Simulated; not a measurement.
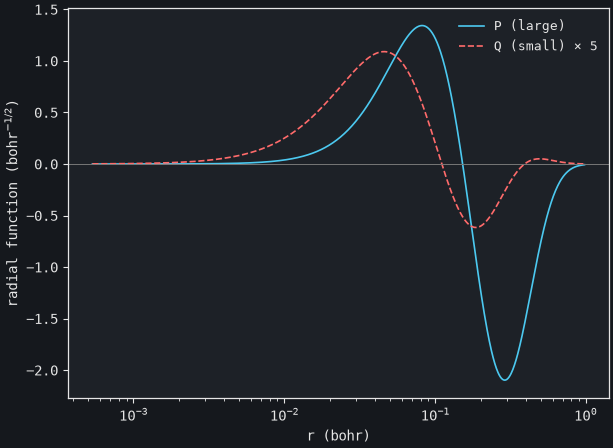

System: the Pu⁵²⁺ ion, configuration [Kr] 4d6 (4d3/2: 4, 4d5/2: 2). Computed with the in-house radial solver: Dirac Kohn-Sham, PBE, spin-unpolarised, spherical densities, point nucleus.

The plot shows the large and small radial components of one occupied spinor.

Question: Which spinor (n, l, j) is it?

Answer: It is 4d3/2. The spinor has κ = 2: the large component has l = 2 and 1 radial node (r = 0.152 bohr), the small one has l = 1. The small component carries 0.40 % of the norm; ⟨r⟩ = 0.297 bohr and the eigenvalue is −3102 eV. The nodes of P give n − l − 1 and its extent picks the shell; Q has as many nodes as P for κ < 0 and one more for κ > 0.

Timing: the run behind this took 0.1 s of wall time on one thread (processor not recorded).
